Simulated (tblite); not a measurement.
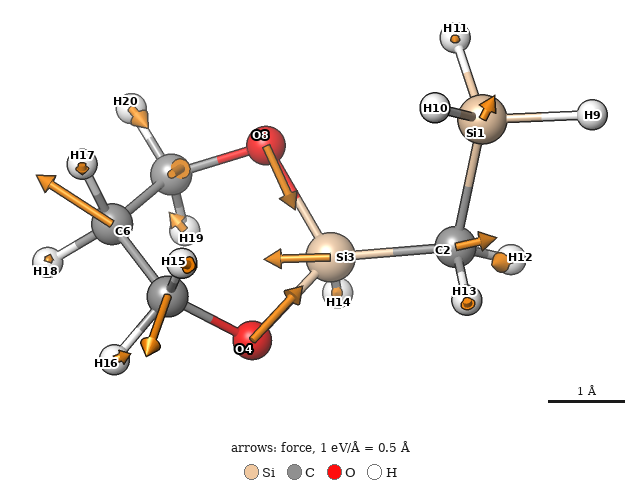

Starting geometry of C4H12O2Si2 with the computed forces as orange arrows. Style: ball-and-stick. Shown from a free direction.

Level of theory: GFN2-xTB geometry optimisation, gas phase (tblite 0.8.0). 

Is this structure relaxed? If not, where do the atoms go?

Answer. It isn't relaxed: the largest force vector, on a C atom, is 2.46 eV/Å. The final displacements have little in common with the starting forces (cosine between the two patterns 0.18). After 202 geometry steps the energy has fallen by 87.0 kJ/mol. The atom that moves furthest after the best rigid fit is an H atom (1.50 Å). Largest moves by element: H 1.50 Å, O 0.92 Å, Si 0.35 Å, C 0.34 Å. Near-neighbour distances that change, for instance: O–Si 1.721 → 1.634 Å, C–Si 1.833 → 1.885 Å, C–C 1.479 → 1.523 Å, C–H 1.116 → 1.087 Å. Bond angles that change, for instance: Si–O–C 103.3° → 121.7°, Si–O–C 114.0° → 122.3°, C–Si–O 114.4° → 108.6°. Among other motions, torsion angles change about C–C by about 105°, C–O by about 100°, C–Si by about 45°. The run took 2 s on 1 thread of Arm Neoverse V1, with other jobs on the host.
